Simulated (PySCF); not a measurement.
**NMR shielding calculation, with input and output: C₄H₁₁OPSi**

System: C₄H₁₁OPSi, SMILES C=CO[Si@@H](P)CC.
Method: GIAO B3LYP/pcSseg-1 NMR shielding, non-relativistic, gas phase (PySCF 2.14.0).

The geometry comes from this level: GFN2-xTB, coordinate held. Figures and captions count atoms from 1; the log counts them from 0 in places.

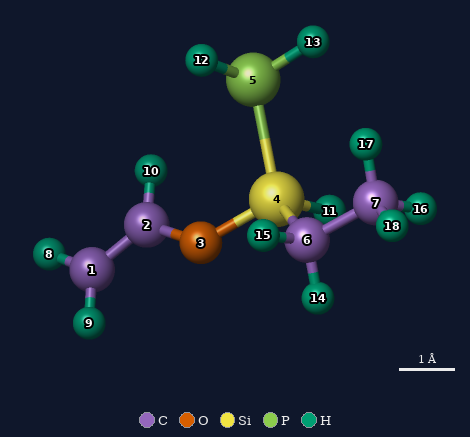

The structure (ball-and-stick view, seen at a tilt; atoms are numbered from 1 in the order of the input).

## Input
```
{"job": {"kind": "nmr", "xc": "B3LYP", "basis": "pcSseg-1", "every": 1, "pop": false}, "charge": 0, "multiplicity": 1}
C      3.615294    -0.171501    -0.633033
C      2.515127    -0.134177     0.096083
O      1.289174    -0.304808    -0.439081
Si    -0.147482    -0.465892     0.310594
P     -0.084109     0.787951     2.154511
C     -1.405273    -0.092106    -1.064242
C     -2.832164    -0.102049    -0.535252
H      4.579497    -0.022313    -0.186262
H      3.573706    -0.354849    -1.692034
H      2.526899     0.047024     1.166313
H     -0.280565    -1.823946     0.855980
H      0.084202     2.108828     1.802440
H     -1.341299     0.819133     2.703141
H     -1.309890    -0.832965    -1.857639
H     -1.193438     0.878326    -1.516871
H     -3.080362    -1.076926    -0.122360
H     -2.952849     0.637681     0.254193
H     -3.544265     0.125399    -1.326282
```

The first line tells a small driver script what to run in PySCF; the rest is the geometry in Å.

Hardware: 1 CPU thread, shared host.

Launched with:
```bash
OMP_NUM_THREADS=1 python <driver script> task.json out
```

## Output
```
coarse grid: 15504 points
cycle   1  E = -864.9421631260  dE =  6.877e-01  |g| = 7.801e-01  |ddm| = 3.760e+00
cycle   2  E = -864.7888636735  dE =  1.533e-01  |g| = 1.188e+00  |ddm| = 1.679e+00
cycle   3  E = -865.0604661055  dE = -2.716e-01  |g| = 1.593e-01  |ddm| = 1.186e+00
cycle   4  E = -865.0650764112  dE = -4.610e-03  |g| = 5.689e-02  |ddm| = 1.627e-01
cycle   5  E = -865.0657375651  dE = -6.612e-04  |g| = 2.292e-02  |ddm| = 6.052e-02
cycle   6  E = -865.0658725932  dE = -1.350e-04  |g| = 4.883e-03  |ddm| = 2.335e-02
cycle   7  E = -865.0658777124  dE = -5.119e-06  |g| = 1.333e-03  |ddm| = 4.662e-03
final grid: 138984 points
cycle   8  E = -865.1243838372  dE = -2.950e-05  |g| = 7.383e-03  |ddm| = 2.300e-02
cycle   9  E = -865.1243731009  dE =  1.074e-05  |g| = 1.009e-02  |ddm| = 1.351e-02
cycle  10  E = -865.1243965872  dE = -2.349e-05  |g| = 1.275e-03  |ddm| = 8.223e-03
cycle  11  E = -865.1243969024  dE = -3.152e-07  |g| = 2.805e-04  |ddm| = 1.276e-03
cycle  12  E = -865.1243969179  dE = -1.551e-08  |g| = 1.001e-04  |ddm| = 3.106e-04
cycle  13  E = -865.1243969202  dE = -2.312e-09  |g| = 3.117e-05  |ddm| = 9.519e-05
cycle  14  E = -865.1243969204  dE = -2.246e-10  |g| = 7.992e-06  |ddm| = 3.099e-05
```

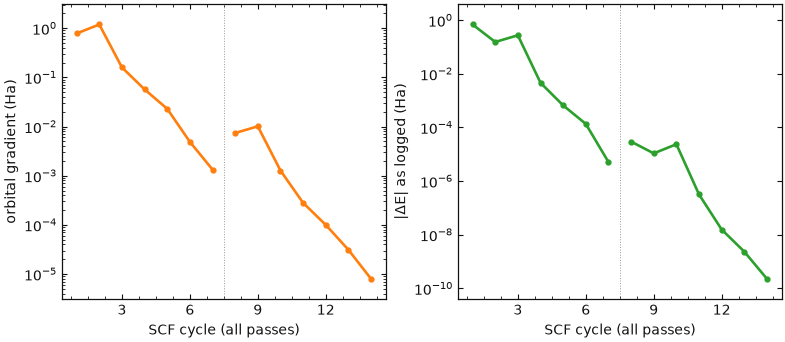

Convergence of the self-consistent field: orbital gradient and size of the energy change against the SCF cycle. The dotted line marks the change from a coarse to the final integration grid. The first 7 cycles use a coarse grid, the final grid takes over at cycle 8, and the field converges after 14 cycles in all.

```
converged SCF energy = -865.1243969204

GIAO shielding tensors (ppm)
atom      isotropic    diamagn.    paramagn.     s11        s22        s33       span
  0 C       82.519     253.480    -170.961    -22.928    114.237    156.247    179.175
  1 C       28.745     252.468    -223.723    -82.218     64.274    104.177    186.395
  2 O      214.918     402.448    -187.531    121.967    230.547    292.238    170.271
  3 Si     332.226     882.288    -550.062    270.545    331.330    394.803    124.258
  4 P      578.092     970.268    -392.176    499.481    564.976    669.820    170.339
  5 C      166.027     254.679     -88.652    156.339    167.283    174.461     18.123
  6 C      174.364     245.835     -71.471    167.885    172.667    182.542     14.657
  7 H       27.461      27.979      -0.519     25.125     26.289     30.968      5.843
  8 H       27.081      31.762      -4.681     24.114     25.361     31.767      7.653
  9 H       24.859      30.647      -5.788     20.021     23.576     30.978     10.957
 10 H       26.497      31.330      -4.833     24.086     24.412     30.995      6.910
 11 H       30.499      32.805      -2.306     25.566     27.419     38.513     12.948
 12 H       30.403      31.913      -1.510     25.700     27.578     37.931     12.232
 13 H       30.530      32.893      -2.363     25.736     29.600     36.254     10.518
 14 H       30.883      34.132      -3.249     26.834     29.809     36.006      9.172
 15 H       31.150      29.751       1.399     27.022     28.998     37.431     10.409
 16 H       30.873      30.981      -0.108     25.737     30.888     35.995     10.258
 17 H       30.465      27.662       2.803     25.563     27.926     37.906     12.343
```

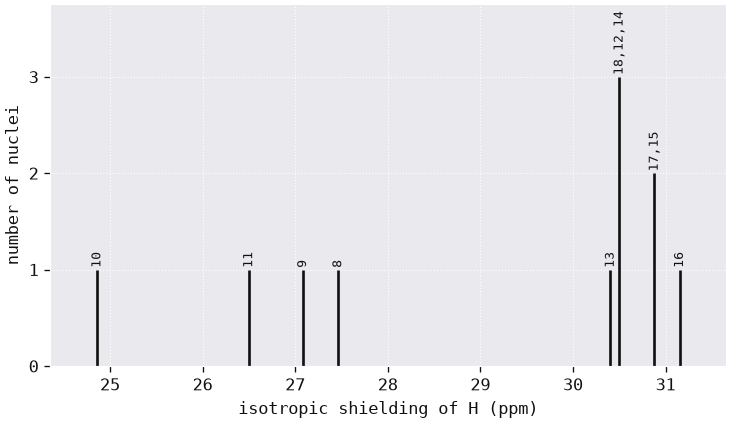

Isotropic shieldings of the hydrogen nuclei in this fixed geometry, labelled by atom number; shielding grows to the right, so chemical shift grows to the left. The least shielded is H10 (24.9 ppm), the most shielded H16 (31.2 ppm).

## Summary

- outcome: converged
- total energy: −865.124397 hartree
- HOMO: −6.56 eV
- LUMO: −0.06 eV
- dipole moment: 1.52 D
- isotropic shielding, C: 28.7 to 174.4 ppm
- isotropic shielding, O: 214.9 ppm
- isotropic shielding, Si: 332.2 ppm
- isotropic shielding, P: 578.1 ppm
- isotropic shielding, H: 24.9 to 31.2 ppm
- wall time: 37 s
- peak memory: 0.85 GiB

Hardware used: one thread of Arm Neoverse V1. The machine was shared with other jobs.
